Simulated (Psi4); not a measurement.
Excited-state calculation, with input and output: CH3

The run: excited-state calculation of CH3, multiplicity 2. Method and program: CIS/def2-TZVPP, UHF, sfX2C (Psi4 1.11).

The geometry comes from this level: PBE0-D4/def2-TZVP.

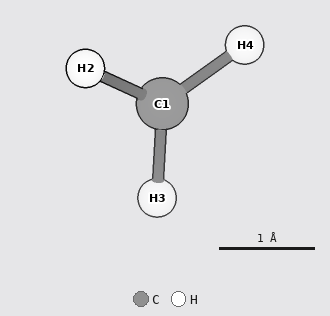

Fig. 1: The structure as given in the input (ball-and-stick view, seen at a tilt; atoms are numbered from 1 in the order of the input). Bond lengths as drawn: C–H 1.08 Å.

**Results in brief**

```tsv
quantity	value
outcome	converged
total energy	−39.592732 hartree
basis functions	73
⟨S²⟩	0.762
lowest excitation	7.62 eV
hardware	1 thread of Intel Xeon @ 2.60GHz (Ice Lake), 24 GiB of memory available, shared host
wall time	2.4 s
peak memory	0.21 GiB
```

**The input (job.inp)**
```
memory 1.6 GB

molecule system {
  0 2
  C      0.000000     0.000000     0.000000
  H      0.091200     0.901900     0.587200
  H     -0.883200    -0.167600    -0.598700
  H      0.792000    -0.734300     0.011400
  symmetry c1
  no_reorient
  no_com
}

set {
  basis def2-TZVPP
  reference uhf
  scf_type disk_df
  tdscf_states 6
  tdscf_tda true
  relativistic x2c
}

energy_value, wavefunction = energy("td-hf", return_wfn=True)
```

Run as:
```bash
psi4 -n 1 job.inp job.out
```

**The program's output**
```
Psi4 1.11 release

Relativistic analytic gradients are not implemented yet, re-routing to finite differences.

   => Loading Basis Set <=

    Name: DEF2-TZVPP
    Role: ORBITAL
    Keyword: BASIS

         ---------------------------------------------------------
                                   SCF
                              UHF Reference
                        1 Threads,   1525 MiB Core
         ---------------------------------------------------------

  ==> Geometry <==

    Molecular point group: c1
    Full point group: C1

    Geometry (in Angstrom), charge = 0, multiplicity = 2:

       Center              X                  Y                   Z               Mass
    ------------   -----------------  -----------------  -----------------  -----------------
         C            0.000000000000     0.000000000000     0.000000000000    12.000000000000
         H            0.091200000000     0.901900000000     0.587200000000     1.007825032230
         H           -0.883200000000    -0.167600000000    -0.598700000000     1.007825032230
         H            0.792000000000    -0.734300000000     0.011400000000     1.007825032230

  Running in c1 symmetry.

  Rotational constants: A =      9.55923  B =      9.55864  C =      4.77947 [cm^-1]
  Rotational constants: A = 286578.47577  B = 286560.72223  C = 143284.79953 [MHz]
  Nuclear repulsion =    9.667585378401819

  Charge       = 0
  Multiplicity = 2
  Electrons    = 9
  Nalpha       = 5
  Nbeta        = 4

  ==> Algorithm <==

  SCF Algorithm Type is DISK_DF.
  DIIS enabled.
  MOM disabled.
  Fractional occupation disabled.
  Guess Type is SAD.
  Energy threshold   = 1.00e-06
  Density threshold  = 1.00e-06
  Integral threshold = 1.00e-12

  ==> Primary Basis <==

  Basis Set: DEF2-TZVPP
    Blend: DEF2-TZVPP
    Number of shells: 29
    Number of basis functions: 73
    Number of Cartesian functions: 81
    Spherical Harmonics?: true
    Max angular momentum: 3

   => Loading Basis Set <=

    Name: (DEF2-TZVPP AUX)
    Role: JKFIT
    Keyword: DF_BASIS_SCF

   => Loading Basis Set <=

    Name: (DEF2-TZVPP AUX)
    Role: DECON
    Keyword: BASIS_RELATIVISTIC

  ==> Integral Setup <==

  ==> DiskDFJK: Density-Fitted J/K Matrices <==

    J tasked:                  Yes
    K tasked:                  Yes
    wK tasked:                  No
    Integrals threads:           1
    Memory [MiB]:             1144
    Algorithm:                Core
    Integral Cache:           NONE
    Schwarz Cutoff:          1E-12
    Fitting Condition:       1E-10

   => Auxiliary Basis Set <=

  Basis Set: (DEF2-TZVPP AUX)
    Blend: DEF2-UNIVERSAL-JKFIT
    Number of shells: 43
    Number of basis functions: 129
    Number of Cartesian functions: 149
    Spherical Harmonics?: true
    Max angular momentum: 4

 OEINTS: Using relativistic (X2C) overlap, kinetic, and potential integrals.
         ------------------------------------------------------------
         Spin-Free X2C Integrals at the One-Electron Level (SFX2C-1e)
         ------------------------------------------------------------

  ==> X2C Options <==

    Computational Basis: DEF2-TZVPP
    X2C Basis: (DEF2-TZVPP AUX)
    The X2C Hamiltonian will be computed in the X2C Basis

    Comparing only 73 out of 94 elements of H_Dirac

    The 1-norm of |H_X2C - H_Dirac| is: 20.789523007665

    WARNING: The X2C and Dirac Hamiltonians have substatially different eigenvalues!
             This is probably caused by the recontraction of the basis set.

  Minimum eigenvalue in the overlap matrix is 7.2281535521E-04.
  Reciprocal condition number of the overlap matrix is 1.1705509012E-04.
    Using symmetric orthogonalization.

  ==> Pre-Iterations <==

  SCF Guess: Superposition of Atomic Densities via on-the-fly atomic UHF (no occupation information).

   -------------------------
    Irrep   Nso     Nmo
   -------------------------
     A         73      73
   -------------------------
    Total      73      73
   -------------------------

  ==> Iterations <==

                           Total Energy        Delta E     RMS |[F,P]|

   @DF-UHF iter SAD:   -38.89510122607220   -3.88951e+01   0.00000e+00
   @DF-UHF iter   1:   -39.56212750003496   -6.67026e-01   3.03332e-03 DIIS/ADIIS
   @DF-UHF iter   2:   -39.58907257094516   -2.69451e-02   9.77938e-04 DIIS/ADIIS
   @DF-UHF iter   3:   -39.59212190282491   -3.04933e-03   2.87403e-04 DIIS/ADIIS
   @DF-UHF iter   4:   -39.59263618799302   -5.14285e-04   9.09012e-05 DIIS
   @DF-UHF iter   5:   -39.59271565406451   -7.94661e-05   3.65115e-05 DIIS
   @DF-UHF iter   6:   -39.59273211483163   -1.64608e-05   5.26568e-06 DIIS
   @DF-UHF iter   7:   -39.59273241337443   -2.98543e-07   1.10617e-06 DIIS
   @DF-UHF iter   8:   -39.59273242355413   -1.01797e-08   2.08144e-07 DIIS
  Energy and wave function converged.

  ==> Post-Iterations <==

   @Spin Contamination Metric:   1.177973097E-02
   @S^2 Expected:                7.500000000E-01
   @S^2 Observed:                7.617797310E-01
   @S   Expected:                5.000000000E-01
   @S   Observed:                5.000000000E-01

    Orbital Energies [Eh]
    ---------------------

    Alpha Occupied:

       1A    -11.237354     2A     -0.947333     3A     -0.580112
       4A     -0.580099     5A     -0.384629

    Alpha Virtual:

       6A      0.163955     7A      0.232264     8A      0.232266
       9A      0.317426    10A      0.317431    11A      0.336837
      12A      0.341660    13A      0.604057    14A      0.662489
      15A      0.662503    16A      0.731550    17A      0.731556
      18A      1.030155    19A      1.050665    20A      1.059759
      21A      1.059776    22A      1.152516    23A      1.269052
      24A      1.269074    25A      1.385910    26A      1.516616
      27A      1.516636    28A      1.587204    29A      1.587209
      30A      1.724160    31A      1.754182    32A      1.860418
      33A      1.860425    34A      2.764560    35A      2.764564
      36A      2.910058    37A      2.910074    38A      2.934092
      39A      3.164349    40A      3.196581    41A      3.201672
      42A      3.201686    43A      3.227976    44A      3.280266
      45A      3.280284    46A      3.501776    47A      3.770315
      48A      3.770357    49A      3.784452    50A      3.915925
      51A      3.915945    52A      3.974045    53A      3.974073
      54A      4.166909    55A      4.213076    56A      4.224321
      57A      4.263782    58A      4.263784    59A      4.407156
      60A      4.407180    61A      4.831185    62A      4.880502
      63A      4.880534    64A      5.242259    65A      5.242288
      66A      5.300879    67A      5.300913    68A      5.660277
      69A      5.772583    70A      5.772616    71A      5.916681
      72A      6.558569    73A     24.363432

    Beta Occupied:

       1A    -11.214141     2A     -0.856588     3A     -0.566025
       4A     -0.566011

    Beta Virtual:

       5A      0.109784     6A      0.175593     7A      0.236588
       8A      0.236590     9A      0.320363    10A      0.320367
      11A      0.364977    12A      0.457289    13A      0.638400
      14A      0.670944    15A      0.670958    16A      0.781316
      17A      0.781322    18A      1.026877    19A      1.064805
      20A      1.064823    21A      1.101379    22A      1.172416
      23A      1.292801    24A      1.292824    25A      1.395124
      26A      1.519715    27A      1.519736    28A      1.598236
      29A      1.598240    30A      1.776736    31A      1.824377
      32A      1.883328    33A      1.883337    34A      2.768300
      35A      2.768305    36A      2.933597    37A      2.947162
      38A      2.947178    39A      3.166239    40A      3.207790
      41A      3.207803    42A      3.236694    43A      3.290343
      44A      3.315967    45A      3.315984    46A      3.503113
      47A      3.779739    48A      3.779783    49A      3.790000
      50A      3.919523    51A      3.919543    52A      3.985624
      53A      3.985652    54A      4.164010    55A      4.214320
      56A      4.225158    57A      4.263396    58A      4.263398
      59A      4.411830    60A      4.411855    61A      4.842127
      62A      4.882357    63A      4.882390    64A      5.245229
      65A      5.245258    66A      5.319062    67A      5.319096
      68A      5.669602    69A      5.776600    70A      5.776634
      71A      5.919535    72A      6.561275    73A     24.378132

    Final Occupation by Irrep:
              A
    DOCC [     4 ]
    SOCC [     1 ]
    NA   [     5 ]
    NB   [     4 ]

  @DF-UHF Final Energy:   -39.59273242355413

   => Energetics <=

    Nuclear Repulsion Energy =              9.6675853784018191
    One-Electron Energy =                 -71.5883441498150006
    Two-Electron Energy =                  22.3280263478590513
    Total Energy =                        -39.5927324235541320

  UHF NO Occupations:
  HONO-2 :    3  A 1.9990981
  HONO-1 :    4  A 1.9959058
  HONO-0 :    5  A 1.0000000
  LUNO+0 :    6  A 0.0040942
  LUNO+1 :    7  A 0.0009019
  LUNO+2 :    8  A 0.0009018
  LUNO+3 :    9  A 0.0000011

Computation Completed

Properties will be evaluated at   0.000000,   0.000000,   0.000000 [a0]

Properties computed using the SCF density matrix

 Multipole Moments:

 ------------------------------------------------------------------------------------
     Multipole            Electronic (a.u.)      Nuclear  (a.u.)        Total (a.u.)
 ------------------------------------------------------------------------------------

 L = 1.  Multiply by 2.5417464519 to convert [e a0] to [Debye]
 Dipole X            :          0.0000065            0.0000000            0.0000065
 Dipole Y            :          0.0000112            0.0000000            0.0000112
 Dipole Z            :          0.0001712           -0.0001890           -0.0000178
 Magnitude           :                                                    0.0000220

 ------------------------------------------------------------------------------------

	total time  =          1 seconds =       0.02 minutes

******************************************************************************************
**********                               WARNING                                **********
**********       The names of excited state variables changed between 1.5       **********
**********     and 1.6. For a quick solution, remove the symmetry specifier     **********
**********   from the variable name. For full details, see 'Notes on Psivars'   **********
**********                        in the documentation.                         **********
******************************************************************************************

         ---------------------------------------------------------
                         TDSCF excitation energies
         ---------------------------------------------------------

  ==> Options <==

     Residual threshold  : 1.0000e-04
     Initial guess       : denominators
     Reference           : UHF
     Solver type         : TDA (Davidson)

  ==> Requested Excitations <==

      6 singlet states with A symmetry

  ==> Seeking the lowest 6 singlet states with A symmetry

                         Generalized Davidson Solver

  ==> Options <==

    Max number of iterations        = 60
    Eigenvector tolerance           = 1.0000e-04
    Max number of expansion vectors = 1200

  => Iterations <=
                           Max[D[value]]     Max[|R|]   # vectors
  DavidsonSolver iter   1:   4.27353e-01  1.28164e-01     24
  DavidsonSolver iter   2:   3.81064e-02  2.73593e-02     30
  DavidsonSolver iter   3:   7.81724e-04  9.14826e-03     36
  DavidsonSolver iter   4:   8.11325e-05  2.76681e-03     42
  DavidsonSolver iter   5:   3.36593e-06  5.62498e-04     48
  DavidsonSolver iter   6:   1.00545e-07  7.42657e-05     50      Converged

******************************************************************************************
**********                               WARNING                                **********
**********  Length-gauge rotatory strengths are **NOT** gauge-origin invariant  **********
******************************************************************************************

                                    Excitation Energy         Total Energy        Oscillator Strength             Rotatory Strength
     #   Sym: GS->ES (Trans)        au              eV              au          au (length)    au (velocity)    au (length)    au (velocity)
    ---- -------------------- --------------- --------------- --------------- --------------- --------------- --------------- ---------------
     1        A->A (1 A)       0.28004         7.62020        -39.31270        0.0185          0.0379         -0.0000         -0.0000
     2        A->A (1 A)       0.28996         7.89010        -39.30278        0.0000          0.0000          0.0000         -0.0000
     3        A->A (1 A)       0.28997         7.89042        -39.30276        0.0000          0.0000          0.0000          0.0000
     4        A->A (1 A)       0.34510         9.39052        -39.24764        0.0000          0.0000         -0.0000         -0.0000
     5        A->A (1 A)       0.34510         9.39064        -39.24763        0.0000          0.0000          0.0000          0.0000
     6        A->A (1 A)       0.42138         11.46633       -39.17135        0.0000          0.0000         -0.0000         -0.0000

Contributing excitations
Only contributions with abs(coeff) > 1.00e-01 will be printed:

Excited State    1 (1 A):   0.28004 au   162.70 nm f = 0.0185
Alpha orbitals:
  Sums of squares: Xssq =  9.923499e-01
      5a (a) ->   6a (a)    0.973537 (94.777%)
      5a (a) ->  13a (a)    0.188122 ( 3.539%)
Beta orbitals:
  Sums of squares: Xssq =  7.650102e-03

Excited State    2 (1 A):   0.28996 au   157.14 nm f = 0.0000
Alpha orbitals:
  Sums of squares: Xssq =  2.037980e-02
      5a (a) ->   8a (a)   -0.102692 ( 1.055%)
Beta orbitals:
  Sums of squares: Xssq =  9.796202e-01
      4a (b) ->   5a (b)    0.943377 (88.996%)
      4a (b) ->  12a (b)    0.285533 ( 8.153%)

Excited State    3 (1 A):   0.28997 au   157.13 nm f = 0.0000
Alpha orbitals:
  Sums of squares: Xssq =  2.038303e-02
      5a (a) ->   7a (a)    0.102707 ( 1.055%)
Beta orbitals:
  Sums of squares: Xssq =  9.796170e-01
      3a (b) ->   5a (b)   -0.943375 (88.996%)
      3a (b) ->  12a (b)   -0.285536 ( 8.153%)

Excited State    4 (1 A):   0.34510 au   132.03 nm f = 0.0000
Alpha orbitals:
  Sums of squares: Xssq =  9.816030e-01
      5a (a) ->   7a (a)   -0.690266 (47.647%)
      5a (a) ->   8a (a)    0.665559 (44.297%)
      5a (a) ->  14a (a)    0.243843 ( 5.946%)
Beta orbitals:
  Sums of squares: Xssq =  1.839699e-02
      4a (b) ->   5a (b)    0.131726 ( 1.735%)

Excited State    5 (1 A):   0.34510 au   132.03 nm f = 0.0000
Alpha orbitals:
  Sums of squares: Xssq =  9.816000e-01
      5a (a) ->   7a (a)   -0.665560 (44.297%)
      5a (a) ->   8a (a)   -0.690268 (47.647%)
      5a (a) ->  15a (a)   -0.243829 ( 5.945%)
Beta orbitals:
  Sums of squares: Xssq =  1.839999e-02
      3a (b) ->   5a (b)   -0.131738 ( 1.735%)

Excited State    6 (1 A):   0.42138 au   108.13 nm f = 0.0000
Alpha orbitals:
  Sums of squares: Xssq =  9.997836e-01
      5a (a) ->   9a (a)    0.995611 (99.124%)
Beta orbitals:
  Sums of squares: Xssq =  2.163821e-04

******************************************************************************************
**********                               WARNING                                **********
**********       The names of excited state variables changed between 1.5       **********
**********     and 1.6. For a quick solution, remove the symmetry specifier     **********
**********   from the variable name. For full details, see 'Notes on Psivars'   **********
**********                        in the documentation.                         **********
******************************************************************************************

    Psi4 run time: 0:00:01.28
```

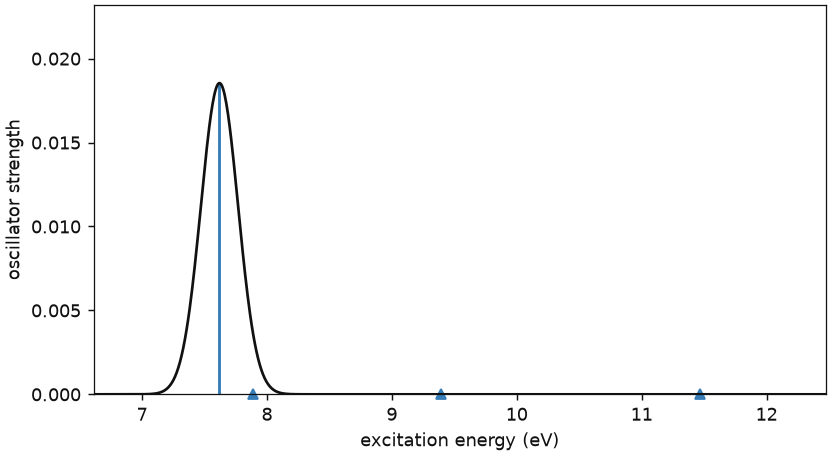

Fig. 2: Computed excitations as sticks (degenerate states added up, dark ones marked on the axis), with a Gaussian envelope of 0.35 eV full width at half maximum, scaled to the tallest. Of the 6 states the lowest lies at 7.62 eV (f = 0.019); the strongest line is at 7.62 eV, or 163 nm (f = 0.019).
